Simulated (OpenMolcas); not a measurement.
**Si3NH9 (trisilylamine), step by step**

We compute a single-point energy (HF/ANO-RCC-VDZ), then the energy (CASSCF(8,8)/ANO-RCC-VDZ), then a single-point energy (CASPT2(8,8)/ANO-RCC-VDZ) of Si3NH9 (trisilylamine). 

The results are computed with OpenMolcas 26.06.

## Step 1: Starting point

The species is Si3NH9 (13 atoms), meant as a singlet with charge 0. As SMILES, `[SiH3]N([SiH3])[SiH3]`. Geometry: relaxed at GFN2-xTB.

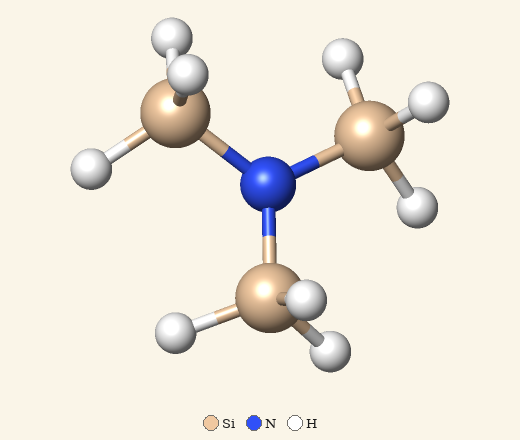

Viewed from a chosen angle; silicon light orange, nitrogen blue, hydrogen white.

## Step 2: A single-point energy at HF/ANO-RCC-VDZ (DKH2, RICD fitting) (run 1)

File step1.inp:

```
* H9NSi3 Hartree-Fock
&GATEWAY
Coord
13
bohr
Si    -0.99898482     2.69909582    -1.57701425
N     -0.25242962    -0.01952087     0.13180840
Si     1.46011579     0.25962947     2.93451790
Si    -0.50523718    -2.96188114    -1.33486474
H     -3.17525012     2.10931230    -3.17184861
H     -1.61698195     4.68279803     0.24288650
H      1.15044637     3.47926925    -3.14667746
H      1.00153595    -2.02096760     4.42222369
H      4.16903819     0.51903218     2.39753333
H      0.53690899     2.50160055     4.25575772
H     -2.77984382    -2.91883318    -2.89974694
H     -0.71318264    -4.86725420     0.65271140
H      1.72386486    -3.46228062    -2.90728695
Basis=ANO-RCC-VDZ
Group=NoSym
RICD
&SEWARD
&SCF
PrOrbitals=1 1
```

The run is started by

```bash
$ export MOLCAS_MEM=1860
$ pymolcas step1.inp > step1.log
```

The program printed:

```text
--- Start Module: gateway ---
[...]
--- Stop Module: gateway /rc=_RC_ALL_IS_WELL_ ---
--- Start Module: seward ---
[...]
      Basis functions           66
--- Stop Module: seward /rc=_RC_ALL_IS_WELL_ ---
[...]
--- Start Module: scf ---
[...]
       Convergence after  10 Iterations
[...]
::    Total SCF energy                               -928.2433672555
[...]
      Total spin, S                                     0.0000000000
[...]
      Total electronic charge=   58.000000
      Total            charge=   -0.000000
[...]
      Dipole Moment (debye):
      Origin of the operator (angstrom)=   -0.0221   -0.0017    0.0115
                   X=  1.1953E-01               Y=  4.8789E-03               Z= -6.1408E-02           Total=  1.3447E-01
      Quadrupole Moment (debye*angstrom):
[...]
--- Stop Module: scf /rc=_RC_ALL_IS_WELL_ ---
[...]
```

It took 3.3 s on 1 thread of Arm Neoverse V1, shared host; peak memory 0.083 GiB.

## Step 3: The energy at CASSCF(8,8)/ANO-RCC-VDZ (DKH2, RICD fitting) (run 2)

File step2.input:

```
&GATEWAY
COORD
13
bohr
Si    -0.99898482     2.69909582    -1.57701425
N     -0.25242962    -0.01952087     0.13180840
Si     1.46011579     0.25962947     2.93451790
Si    -0.50523718    -2.96188114    -1.33486474
H     -3.17525012     2.10931230    -3.17184861
H     -1.61698195     4.68279803     0.24288650
H      1.15044637     3.47926925    -3.14667746
H      1.00153595    -2.02096760     4.42222369
H      4.16903819     0.51903218     2.39753333
H      0.53690899     2.50160055     4.25575772
H     -2.77984382    -2.91883318    -2.89974694
H     -0.71318264    -4.86725420     0.65271140
H      1.72386486    -3.46228062    -2.90728695
BASIS = ANO-RCC-VDZ
GROUP = NoSym
RICD
&SEWARD
&RASSCF
FILEORB = $CurrDir/step1.ScfOrb
SPIN = 1
NACTEL = 8 0 0
INACTIVE = 25
RAS2 = 8
ORBLISTING = Nothing
```

The run is started by

```bash
$ export MOLCAS_MEM=1860
$ pymolcas step2.input > step2.log
```

The program printed:

```text
--- Start Module: gateway ---
[...]
--- Stop Module: gateway /rc=_RC_ALL_IS_WELL_ ---
--- Start Module: seward ---
[...]
      Basis functions           66
--- Stop Module: seward /rc=_RC_ALL_IS_WELL_ ---
[...]
--- Start Module: rasscf ---
[...]
      Number of active orbitals                  8
[...]
      Spin quantum number                      0.0
[...]
      Active orbitals                            8
[...]
      Number of CSFs                          1764
[...]
      Number of root(s) required                 1
[...]
      Convergence after 15 iterations
[...]
      printout of CI-coefficients larger than  0.05 for root  1
      energy=    -928.354961
      conf/sym  11111111     Coeff  Weight
             1  22220000   0.97854 0.95754
            20  22200200  -0.06157 0.00379
            29  22udud00  -0.05772 0.00333
            45  2u2d0u0d   0.05255 0.00276
            52  u22d0ud0  -0.05254 0.00276
            74  2ud2u00d   0.05638 0.00318
[...]
      Natural orbitals and occupation numbers for root  1
      sym 1:   1.977200   1.977181   1.983304   1.974837   0.018402   0.024284   0.022387   0.022405
      ************************************************************************************************************************
      *                                                    Final results                                                     *
[...]
::    RASSCF root number  1 Total energy:   -928.35496087
[...]
      Total electronic charge=   58.000000
      Total            charge=   -0.000000
[...]
      Dipole Moment (debye):
      Origin of the operator (angstrom)=   -0.0221   -0.0017    0.0115
                   X=  8.1036E-02               Y=  2.0864E-03               Z= -4.1415E-02           Total=  9.1029E-02
      Quadrupole Moment (debye*angstrom):
[...]
--- Stop Module: rasscf /rc=_RC_ALL_IS_WELL_ ---
[...]
```

Run time: 4.8 s. Hardware: 1 thread of Arm Neoverse V1, shared host; peak memory 0.083 GiB.

## Step 4: A single-point energy at CASPT2(8,8)/ANO-RCC-VDZ (DKH2, RICD fitting, ipea shift 0.25 Eh, pt2 variant SS) (run 3)

File step3.inp:

```
&GATEWAY
 Coord
 13
 bohr
 Si    -0.99898482     2.69909582    -1.57701425
 N     -0.25242962    -0.01952087     0.13180840
 Si     1.46011579     0.25962947     2.93451790
 Si    -0.50523718    -2.96188114    -1.33486474
 H     -3.17525012     2.10931230    -3.17184861
 H     -1.61698195     4.68279803     0.24288650
 H      1.15044637     3.47926925    -3.14667746
 H      1.00153595    -2.02096760     4.42222369
 H      4.16903819     0.51903218     2.39753333
 H      0.53690899     2.50160055     4.25575772
 H     -2.77984382    -2.91883318    -2.89974694
 H     -0.71318264    -4.86725420     0.65271140
 H      1.72386486    -3.46228062    -2.90728695
 Basis = ANO-RCC-VDZ
 Group = NoSym
 RICD

&SEWARD

&RASSCF
 FileOrb = $CurrDir/step2.RasOrb
 Spin = 1
 Nactel = 8 0 0
 Inactive = 25
 Ras2 = 8
 OrbListing = Nothing

&CASPT2
 Imaginary = 0.2
```

The run is started by

```bash
$ export MOLCAS_MEM=1860
$ pymolcas step3.inp > step3.log
```

The program printed:

```text
--- Start Module: gateway ---
[...]
      Basis functions           66
[...]
--- Start Module: rasscf ---
[...]
      Number of active orbitals                  8
[...]
      Spin quantum number                      0.0
[...]
      Active orbitals                            8
[...]
      Number of CSFs                          1764
[...]
      Number of root(s) required                 1
[...]
      Convergence after  7 iterations
[...]
      printout of CI-coefficients larger than  0.05 for root  1
      energy=    -928.354961
      conf/sym  11111111     Coeff  Weight
             1  22220000   0.97854 0.95754
            20  22200200  -0.06157 0.00379
            29  22udud00  -0.05772 0.00333
            45  2u2d0u0d   0.05255 0.00276
            52  u22d0ud0  -0.05254 0.00276
            74  2ud2u00d   0.05638 0.00318
[...]
      Natural orbitals and occupation numbers for root  1
      sym 1:   1.977199   1.977180   1.983304   1.974837   0.018403   0.024284   0.022387   0.022406
      ************************************************************************************************************************
      *                                                    Final results                                                     *
[...]
::    RASSCF root number  1 Total energy:   -928.35496087
[...]
      Total electronic charge=   58.000000
      Total            charge=   -0.000000
[...]
      Dipole Moment (debye):
      Origin of the operator (angstrom)=   -0.0221   -0.0017    0.0115
                   X=  8.1066E-02               Y=  2.0842E-03               Z= -4.1427E-02           Total=  9.1062E-02
      Quadrupole Moment (debye*angstrom):
[...]
      E2 (Variational):          -0.1721375203
      Total energy:            -928.5270983951
[...]
      Reference weight:           0.92669
[...]
::    CASPT2 Root  1     Total energy:   -928.52709840
[...]
```

It took 6.3 s on 1 thread of Arm Neoverse V1, shared host; peak memory 0.083 GiB.

## Step 5: Outcome

```
                                                      quantity          value
                           run 1, HF/ANO-RCC-VDZ: total energy  -928.24337 Eh
                          run 1, HF/ANO-RCC-VDZ: dipole moment         0.13 D
                            run 1, HF/ANO-RCC-VDZ: HOMO energy      -10.30 eV
                            run 1, HF/ANO-RCC-VDZ: LUMO energy        2.27 eV
                          run 1, HF/ANO-RCC-VDZ: HOMO–LUMO gap       12.57 eV
                  run 2, CASSCF(8,8)/ANO-RCC-VDZ: total energy  -928.35496 Eh
run 2, CASSCF(8,8)/ANO-RCC-VDZ: dipole moment (CASSCF density)         0.09 D
                  run 3, CASPT2(8,8)/ANO-RCC-VDZ: total energy  -928.52710 Eh
run 3, CASPT2(8,8)/ANO-RCC-VDZ: dipole moment (CASSCF density)         0.09 D
```

In words: Mulliken charges (run 1, HF/ANO-RCC-VDZ) run from -1.65 on N2 to +1.28 on Si3; they depend strongly on the basis.
